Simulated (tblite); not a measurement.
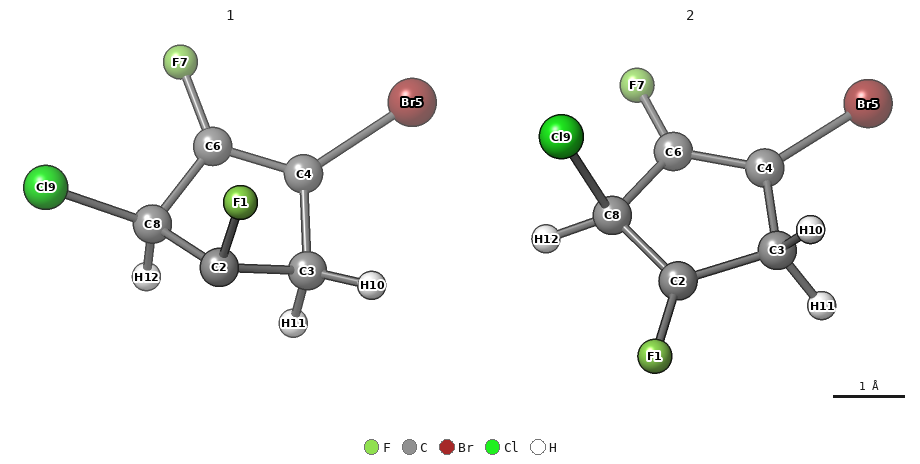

Two geometries of C$_{5}$H$_{3}$BrClF$_{2}$ (multiplicity 2), drawn at one scale. One is the start of a relaxation, the other its converged end. Style: ball-and-stick. Shown at a tilt.

Computed with tblite 0.8.0, GFN2-xTB geometry optimisation, gas phase. 

Which one is relaxed?

Answer. Structure 2 is the relaxed one. The atom that moves furthest after the best rigid fit is F1 (2.41 Å). By element the largest moves are F 2.41 Å, Cl 1.33 Å, H 1.19 Å, C 0.53 Å, Br 0.34 Å. Among the contacts that change: C8–Cl9 1.737 → 1.996 Å, C2–C8 1.512 → 1.425 Å, F1–C2 1.391 → 1.329 Å, C2–C3 1.541 → 1.484 Å. Bond angles that change, for instance: F1–C2–C3 105.3° → 122.2°, Cl9–C8–H12 114.8° → 98.3°, C2–C8–H12 105.4° → 121.1°. Groups turn about C6–C8 by about 50°, C3–C4 by about 35°. Over 65 geometry steps the energy falls by 27.3 kcal/mol.

The GFN2-xTB geometry optimisation behind this (12 atoms in its input) needed 1.9 s on one thread of Intel Xeon at 2.5 GHz, with a peak memory of 0.18 GiB. The host was shared with other jobs, which can slow a run.
